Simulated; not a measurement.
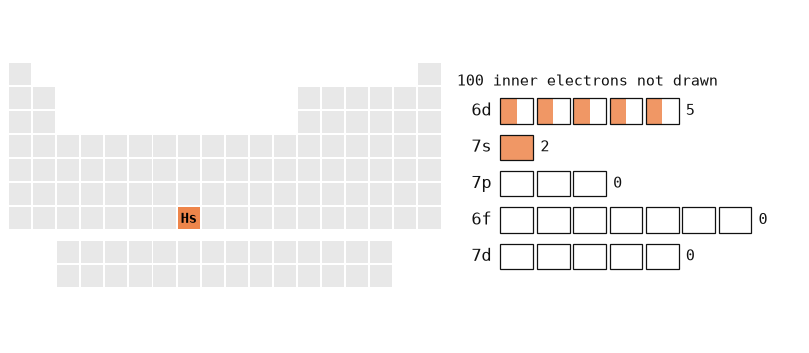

Left, the place of hassium in the periodic table; right, the outer shells as the input fills them: a box for each of the 2l + 1 orbitals, shaded by the share of the shell that is filled, with the electron count at the right.

**Atomic calculation, with input and output: Hs⁺**

The hassium ion Hs⁺ in the configuration [Rn] 5f14 6d5 7s2 (high spin). It sits in a hard spherical wall of radius 2 bohr. Computed at this level: scalar-relativistic Kohn-Sham, r2SCAN, spin-polarised, spherical densities, finite nucleus (the in-house radial solver).

## Log
```
1s      1   1.0000       -6402.99940083
2s      1   1.0000       -1280.03220893
2p      1   3.0000        -985.57633497
3s      1   1.0000        -338.39011541
3p      1   3.0000        -259.19343748
3d      1   5.0000        -207.13388868
4s      1   1.0000         -93.23643758
4p      1   3.0000         -67.52530307
4d      1   5.0000         -47.61264547
4f      1   7.0000         -28.57697206
5s      1   1.0000         -21.67964123
5p      1   3.0000         -13.32849544
5d      1   5.0000          -6.26315690
5f      1   7.0000           0.16489840
6s      1   1.0000          -2.35581954
6p      1   3.0000          -0.15491574
6d      1   5.0000           2.14527804
7s      1   1.0000           4.34825414
7p      1   0.0000           6.83468217
6f      1   0.0000           5.01688466
7d      1   0.0000           9.69230492
1s      2   1.0000       -6402.99976215
2s      2   1.0000       -1280.00890073
2p      2   3.0000        -985.55510834
3s      2   1.0000        -338.38590986
3p      2   3.0000        -259.18838969
3d      2   5.0000        -207.11956653
4s      2   1.0000         -93.22110002
4p      2   3.0000         -67.51513975
4d      2   5.0000         -47.59788763
4f      2   7.0000         -28.56054997
5s      2   1.0000         -21.62878275
5p      2   3.0000         -13.28904956
5d      2   5.0000          -6.23222026
5f      2   7.0000           0.22294082
6s      2   1.0000          -2.23827872
6p      2   3.0000           0.03297465
6d      2   0.0000           2.35882701
7s      2   1.0000           4.46879234
7p      2   0.0000           6.92759294
6f      2   0.0000           5.20452398
7d      2   0.0000           9.79440395
Etot -42510.689186651114
Ekin 54714.550868438804
Encl -112133.95911616938
Eh 15549.603935113108
Exc -640.8848740336432
err 8.292013650754522e-06
it 11
```

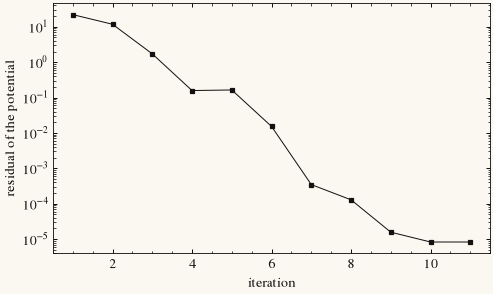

Convergence: residual of the potential against the iteration. The residual falls almost steadily, with no more than small rises or pauses. It goes from 22 to 8.3×10⁻⁶ in 11 steps.

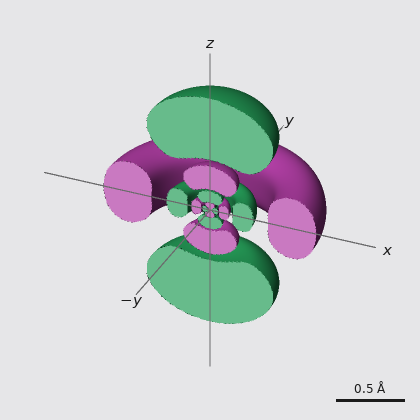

The 6d(z²) orbital of down spin. The surface of constant |ψ| that holds about 85 % of the electron is drawn, green where ψ is positive and pink where it is negative, with the half in front of the xz plane cut away and the cut face painted. The radial function comes from the spherical calculation and is multiplied by a real spherical harmonic; the overall sign is chosen so that the largest lobe of P(r) is positive; at the scalar-relativistic level it is the large component. It has two nodal cones about z and 3 radial nodes, at r = 0.124, 0.319 and 0.760 bohr. The outermost maximum of P² lies at 1.32 bohr, ⟨r⟩ = 1.24 bohr, 90 % of the charge lies within 1.64 bohr, and the eigenvalue is 64.2 eV (the orbital is empty).

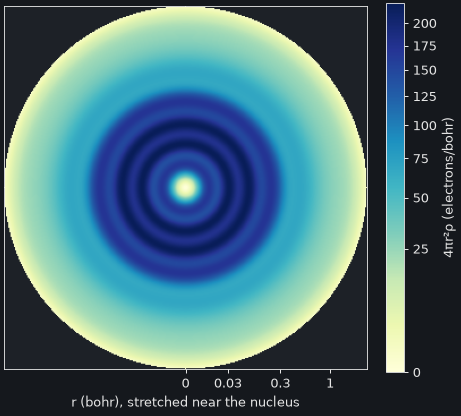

The radial density 4πr²ρ as a disc about the nucleus, with the radius drawn as r to the power 0.35. There are 5 maxima, at r = 0.00586, 0.0330, 0.0949, 0.225 and 0.517 bohr, parted by minima at 0.0131, 0.0587, 0.164 and 0.437 bohr, inside which lie 1.8, 10.6, 30.3 and 63.1 electrons. The outermost maximum rises little above the minimum before it. The configuration has 7 principal shells, so not every shell has a maximum of its own.

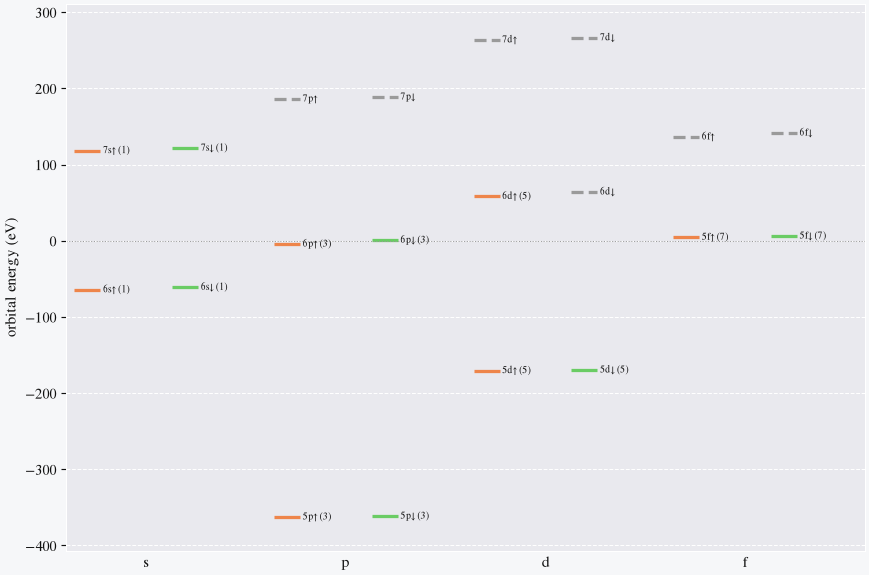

The outer levels are drawn by angular momentum (occupations in brackets, up spins at the left of each column and down spins at the right, empty levels dashed). The highest occupied level is 7s down at 121.6 eV. The highest 3 occupied levels, from the top down, are 7s down (121.6 eV), 7s up (118.3 eV), 6d up (58.4 eV). The largest exchange splitting (down less up) among the shells drawn in both spins is that of 6d, 5.81 eV. The wall pushes the highest level above zero, where only the wall holds the electron in. The order isn't aufbau: the empty 6d down level lies under the highest occupied one.

## Input
```
Z 108
configuration [Rn] 5f14 6d5 7s2 7p0 6f0 7d0
relativity scalar-relativistic
functional r2scan,r2scan
spin polarised
nucleus finite rms 5.9666 fm
wall 2 bohr
c 137.035999084
```

Energies in input and log are in hartree, lengths in bohr (the nuclear radius in fm).

Launched within a batch (the task file carries these settings):
```bash
python <driver script> task.json out
```

## Results in brief

- outcome: converged
- total energy: −42510.6892 hartree
- kinetic energy: 54714.5509 hartree
- electron–nucleus energy: −112133.9591 hartree
- Hartree energy: 15549.6039 hartree
- exchange–correlation energy: −640.884874 hartree
- radius at density 0.001 e/bohr³: 1.98 bohr
- pressure on the wall: 29100 GPa
- SCF iterations: 11
- hardware: 1 thread of Arm Neoverse V2, 23 GiB of memory available, shared host

The run behind this took 0.3 s (wall time) on one thread of Arm Neoverse V2. The machine was shared, so the time is rough.
